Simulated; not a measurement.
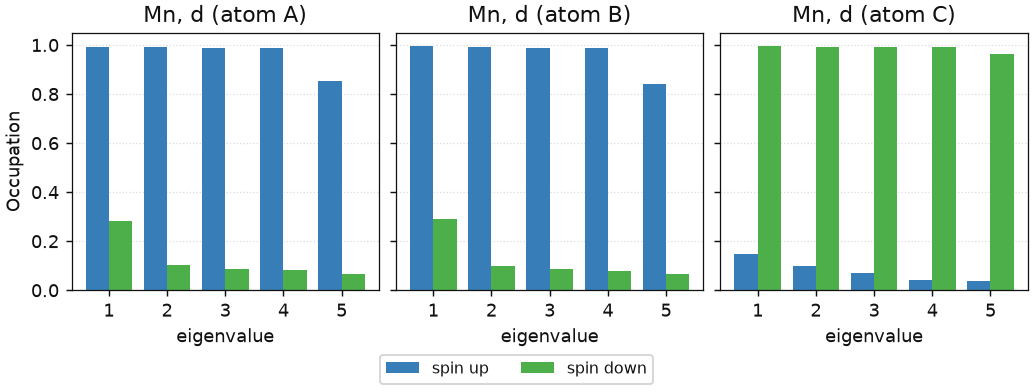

Eigenvalues of the local occupation matrix of the d shell, one panel for each unlike atom (Löwdin-orthogonalised atomic projectors).

The material is Mg3Mn3GaAu3N (interface cell), 11 atoms in the cell; a = 3.47 Å, b = 3.55 Å, c = 13.68 Å, α = 89.53°, β = 95.06°, γ = 90.72°.

DFT with r2SCAN, PAW plane waves, Ueff = 5.86 eV on Mn d, spin-polarised, 5×5×2 k mesh, 500 eV cutoff, Fermi-Dirac smearing of 0.1 eV.

How many states of the shell are filled, counting eigenvalues over 0.6?

Counting eigenvalues over 0.6 as filled, Mn (atom A) has 5 filled d states (d⁵), 5 up and 0 down, high spin; the eigenvalues sum to 5.4; Mn (atom B) has 5 filled d states (d⁵), 5 up and 0 down, high spin; the eigenvalues sum to 5.4; Mn (atom C) has 5 filled d states (d⁵), 0 up and 5 down, high spin; the eigenvalues sum to 5.3. The small eigenvalues come from mixing with neighbours' orbitals.

This magnetic state lies 54 meV an atom above the lowest one found. The atoms aren't at rest in this cell (largest force 7.1 eV/Å), so the relaxed material can differ. Some starting moments didn't survive the run. Spin-orbit coupling is left out, which matters for Au.

The run behind this (11 atoms in its input) took 3.9 min (wall time) on 2 threads (processor not recorded). The program was a development build.
